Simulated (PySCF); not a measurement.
**CH$_{7}$NSSi$_{2}$: geometry relaxation**

CH$_{7}$NSSi$_{2}$, SMILES C=N[SiH2]S[SiH3], computed with PBE0-D3(BJ)/def2-SVP geometry optimisation, gas phase (PySCF 2.14.0).

It belongs to a series of runs on one base structure; here: C replaced by Si.

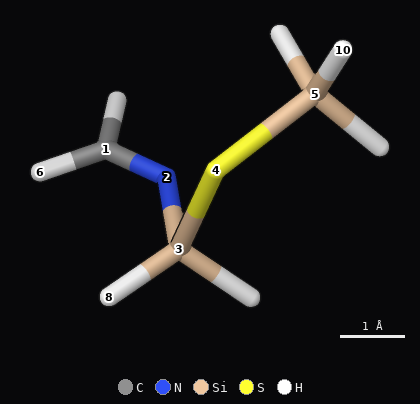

Fig. 1: The input geometry (stick view, seen at a tilt; atoms are numbered from 1 in the order of the input).

## Key numbers

- outcome: converged
- total energy: −1073.410057 hartree
- dipole moment: 2.20 D
- point group: C1
- hardware: 1 CPU thread, shared host
- wall time: 46 s
- peak memory: 0.51 GiB

## The input
```
{"job": {"xc": "PBE0", "basis": "def2-SVP", "d3": "d3bj", "grid": 1, "shake": 0.01, "kind": "geom"}, "charge": 0, "multiplicity": 1}
C     -1.817200     1.050030     1.069640
N     -1.066200     0.687250     0.165150
Si    -0.975940    -0.684980    -0.864740
S      0.816040    -1.742490    -0.166440
Si     2.293830    -0.237600    -0.076240
H     -2.749650     0.556480     1.370290
H     -1.610310     1.999490     1.592930
H     -1.970940    -1.705090    -0.849050
H     -0.705340    -0.087730    -2.142870
H      3.486360    -1.007210     0.247120
H      1.956370     0.711350     1.000350
H      2.382650     0.432250    -1.355160
```

The first line tells a small driver script what to run in PySCF; the rest is the geometry in Å.

Launch command:
```bash
OMP_NUM_THREADS=1 python <driver script> task.json out
```

## Log
```
step   0  E = -1073.39811505  max force = 0.041271
step   1  E = -1073.40782070  max force = 0.008464
step   2  E = -1073.40892970  max force = 0.004517
step   3  E = -1073.40941924  max force = 0.003428
step   4  E = -1073.40977284  max force = 0.003793
step   5  E = -1073.40992398  max force = 0.002618
step   6  E = -1073.41004332  max force = 0.001131
step   7  E = -1073.41005674  max force = 0.000267
optimisation converged
```

## Trajectory as extended XYZ (Å, eV, eV/Å), 8 frames, from step=0 to step=7
```
12
Properties=species:S:1:pos:R:3:forces:R:3 step=0 energy=-29208.65046
C    -1.8172    1.0500    1.0696   -1.1996   1.2617   1.2802
N    -1.0662    0.6873    0.1651    1.2357  -0.4907  -1.2286
Si   -0.9759   -0.6850   -0.8647    2.1222   0.0823   0.8284
S     0.8160   -1.7425   -0.1664   -1.0477  -0.5311  -0.2481
Si    2.2938   -0.2376   -0.0762   -0.6201   0.0022   0.4927
H    -2.7496    0.5565    1.3703   -0.3519  -0.3561   0.1869
H    -1.6103    1.9995    1.5929    0.0038   0.0564   0.2784
H    -1.9709   -1.7051   -0.8490   -1.1586  -0.8835  -0.0135
H    -0.7053   -0.0877   -2.1429   -0.0397   0.2067  -1.1264
H     3.4864   -1.0072    0.2471    0.6980  -0.1893   0.1092
H     1.9564    0.7114    1.0004    0.1380   0.3187   0.2077
H     2.3826    0.4323   -1.3552    0.2199   0.5227  -0.7668
12
Properties=species:S:1:pos:R:3:forces:R:3 step=1 energy=-29208.91457
C    -1.6149    0.5985    0.8251    0.0615  -0.3210  -0.1615
N    -0.8130    0.2490   -0.0826    0.1798   0.1694   0.0618
Si   -0.7664   -1.0889   -1.1910   -0.4352  -0.3816  -0.1531
S     0.8800   -2.3665   -0.7127    0.1509   0.3028   0.1175
Si    2.3929   -0.8260   -0.6008    0.2076  -0.0301   0.0050
H    -2.5485    0.0513    1.0770   -0.0372   0.0382  -0.0214
H    -1.4022    1.4834    1.4492   -0.0100   0.0905   0.0231
H    -1.9424   -2.0250   -1.1625   -0.0093   0.1244   0.0517
H    -0.6269   -0.5337   -2.5659    0.0269   0.1167   0.0558
H     3.6639   -1.5572   -0.3279    0.0021  -0.0232  -0.0301
H     2.1595    0.1541    0.4967   -0.0507  -0.0476   0.0070
H     2.5216   -0.0899   -1.8980   -0.0863  -0.0387   0.0442
12
Properties=species:S:1:pos:R:3:forces:R:3 step=2 energy=-29208.94474
C    -1.6200    0.5882    0.8016   -0.1358   0.0562  -0.1127
N    -0.8045    0.2421   -0.0925    0.2245   0.1149   0.1324
Si   -0.7844   -1.1086   -1.1819   -0.1189  -0.2323  -0.1751
S     0.8991   -2.3433   -0.6941    0.0104   0.1082   0.0510
Si    2.4289   -0.8223   -0.5871    0.0092   0.0069  -0.0151
H    -2.5769    0.0664    1.0184    0.0214  -0.0426   0.0267
H    -1.4247    1.4860    1.4176    0.0052  -0.0223   0.0420
H    -1.9734   -2.0210   -1.1208    0.0197   0.0252   0.0405
H    -0.6607   -0.5346   -2.5503    0.0130   0.0148  -0.0038
H     3.7067   -1.5699   -0.4026   -0.0221  -0.0131  -0.0191
H     2.2299    0.1080    0.5580   -0.0023  -0.0189   0.0228
H     2.4835   -0.0420   -1.8595   -0.0243   0.0029   0.0105
12
Properties=species:S:1:pos:R:3:forces:R:3 step=3 energy=-29208.95806
C    -1.6081    0.5991    0.7557   -0.1004  -0.0893   0.1224
N    -0.7748    0.2468   -0.1191    0.1763   0.1524   0.0473
Si   -0.7935   -1.1299   -1.1830    0.0774  -0.0266  -0.1285
S     0.9061   -2.3304   -0.6742   -0.0469  -0.0826   0.0090
Si    2.4296   -0.8083   -0.5639   -0.0918   0.0439  -0.0081
H    -2.5567    0.0578    0.9625   -0.0251   0.0483   0.0151
H    -1.4189    1.4825    1.3962   -0.0195  -0.0071  -0.0637
H    -1.9910   -2.0207   -1.0710    0.0011  -0.0177   0.0241
H    -0.6805   -0.5707   -2.5592   -0.0152  -0.0461  -0.0218
H     3.7136   -1.5626   -0.4875    0.0001   0.0038  -0.0069
H     2.2742    0.0491    0.6431    0.0337  -0.0046   0.0162
H     2.4036    0.0365   -1.7930    0.0104   0.0256  -0.0050
12
Properties=species:S:1:pos:R:3:forces:R:3 step=4 energy=-29208.96769
C    -1.5788    0.5973    0.7158   -0.0424   0.1674   0.1336
N    -0.7267    0.2413   -0.1411   -0.0365  -0.0230  -0.0127
Si   -0.7889   -1.1581   -1.1879    0.1560   0.0957  -0.0210
S     0.9166   -2.3397   -0.6743   -0.0490  -0.1950  -0.0179
Si    2.4079   -0.7913   -0.5345   -0.0935   0.0600  -0.0034
H    -2.5405    0.0788    0.9221    0.0324  -0.0540  -0.0650
H    -1.3998    1.4958    1.3371    0.0004  -0.0204   0.0011
H    -1.9923   -2.0283   -1.0189   -0.0252  -0.0218  -0.0025
H    -0.6954   -0.6259   -2.5768   -0.0373  -0.0553  -0.0112
H     3.7042   -1.5237   -0.6012    0.0301   0.0217   0.0004
H     2.3128   -0.0464    0.7513    0.0382   0.0034   0.0057
H     2.2845    0.1494   -1.6847    0.0268   0.0213  -0.0072
12
Properties=species:S:1:pos:R:3:forces:R:3 step=5 energy=-29208.97180
C    -1.5517    0.6089    0.6950   -0.1301  -0.0231  -0.0993
N    -0.6887    0.2422   -0.1488    0.0220  -0.0211   0.0009
Si   -0.7783   -1.1738   -1.1825    0.1157   0.1346   0.0526
S     0.9235   -2.3637   -0.6813   -0.0366  -0.1284  -0.0193
Si    2.3829   -0.7846   -0.5181   -0.0185   0.0577  -0.0068
H    -2.5173    0.0826    0.8561   -0.0009   0.0362   0.0795
H    -1.3935    1.5093    1.3181    0.0467  -0.0380   0.0015
H    -1.9894   -2.0259   -0.9751   -0.0294  -0.0017  -0.0049
H    -0.7089   -0.6702   -2.5831   -0.0267  -0.0287  -0.0029
H     3.6933   -1.4763   -0.6843    0.0257   0.0176   0.0047
H     2.3389   -0.1201    0.8141    0.0106   0.0002   0.0013
H     2.1927    0.2206   -1.6032    0.0215  -0.0051  -0.0073
12
Properties=species:S:1:pos:R:3:forces:R:3 step=6 energy=-29208.97505
C    -1.5598    0.6106    0.6987    0.0509  -0.0176   0.0064
N    -0.6954    0.2410   -0.1431   -0.0249  -0.0582   0.0023
Si   -0.7706   -1.1704   -1.1819   -0.0210   0.0382   0.0276
S     0.9242   -2.3775   -0.6893   -0.0119   0.0114  -0.0061
Si    2.3781   -0.7878   -0.5257    0.0314   0.0244   0.0094
H    -2.5295    0.0975    0.8754    0.0013  -0.0073  -0.0183
H    -1.3773    1.4971    1.3336   -0.0097   0.0241  -0.0093
H    -1.9858   -2.0224   -0.9851   -0.0028   0.0042   0.0003
H    -0.7045   -0.6706   -2.5833    0.0022  -0.0004  -0.0041
H     3.6987   -1.4678   -0.6672   -0.0010   0.0015  -0.0030
H     2.3213   -0.1076    0.7982   -0.0076  -0.0068   0.0000
H     2.2040    0.2070   -1.6235   -0.0070  -0.0135  -0.0051
12
Properties=species:S:1:pos:R:3:forces:R:3 step=7 energy=-29208.97541
C    -1.5564    0.6079    0.7042    0.0030   0.0017  -0.0101
N    -0.6949    0.2378   -0.1396    0.0009  -0.0136  -0.0009
Si   -0.7727   -1.1686   -1.1815   -0.0040   0.0052   0.0111
S     0.9225   -2.3760   -0.6920    0.0001  -0.0027  -0.0050
Si    2.3788   -0.7879   -0.5280    0.0089   0.0137   0.0077
H    -2.5243    0.0919    0.8822   -0.0005   0.0004   0.0008
H    -1.3781    1.5010    1.3315    0.0010  -0.0005   0.0027
H    -1.9886   -2.0204   -0.9879   -0.0017   0.0025   0.0011
H    -0.7052   -0.6650   -2.5817   -0.0026   0.0009   0.0001
H     3.6995   -1.4696   -0.6592   -0.0011   0.0001  -0.0027
H     2.3132   -0.1013    0.7921   -0.0007  -0.0037  -0.0011
H     2.2097    0.1992   -1.6333   -0.0032  -0.0041  -0.0038
```

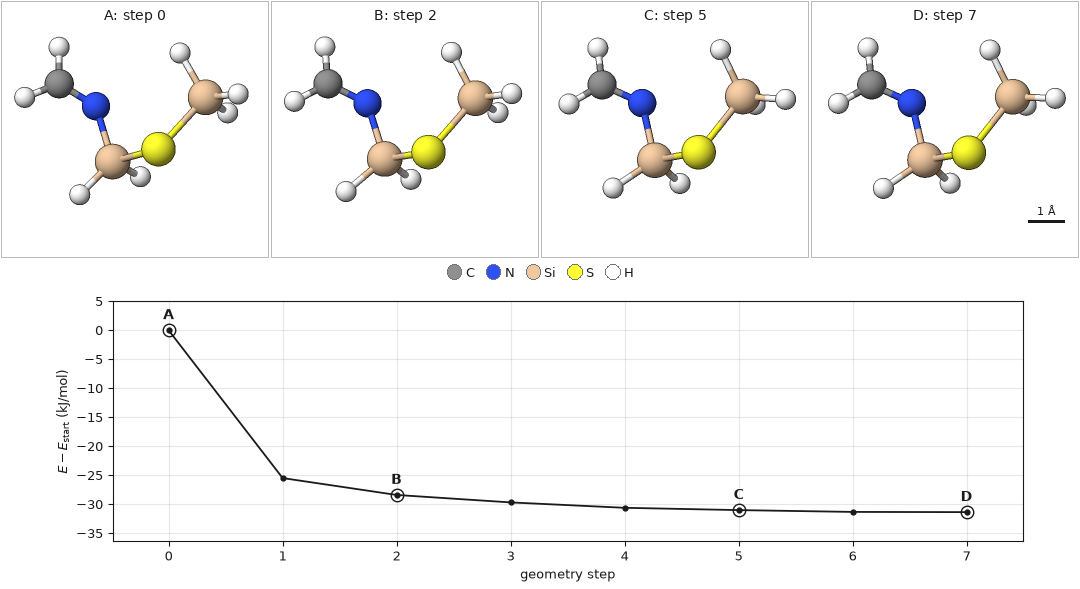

Fig. 2: Frames of the relaxation (ball-and-stick view, seen at a tilt) above the curves, on which the letters mark them (steps are counted from 0).

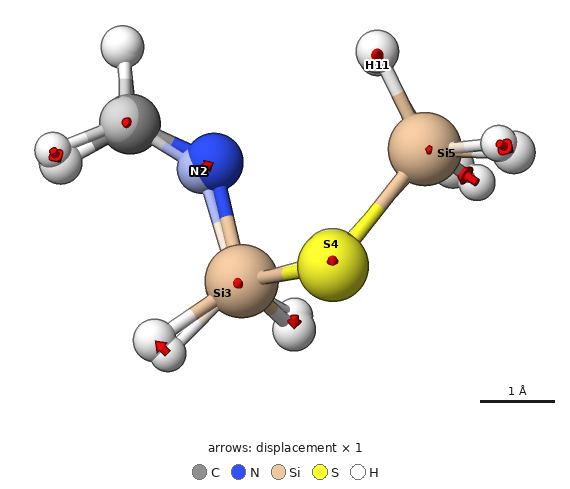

Fig. 3: Start (faint) and end (solid) with the displacements as red arrows, at true length (ball-and-stick view, seen at a tilt). The two geometries are laid on each other by the best rigid fit. Over 7 geometry steps the energy falls by 31.4 kJ/mol. Largest force component: 2.1 eV/Å at the start, 0.014 eV/Å at the end. H12 moves most after the best rigid fit: 0.43 Å. By element the largest moves are H 0.43 Å, N 0.19 Å, S 0.14 Å, C 0.12 Å, Si 0.12 Å. Distances before and after: Si3–H8 1.425 → 1.497 Å, Si3–S4 2.195 → 2.138 Å, Si3–H9 1.437 → 1.490 Å, S4–Si5 2.111 → 2.161 Å. Among the angles that change: C1–N2–Si3 135.1° → 127.1°, N2–Si3–H8 121.9° → 114.6°, Si3–S4–Si5 104.0° → 97.9°. (Atoms are counted from 1 in the order of the input.)

Hardware: one thread of Arm Neoverse V1. The machine was shared with other jobs.
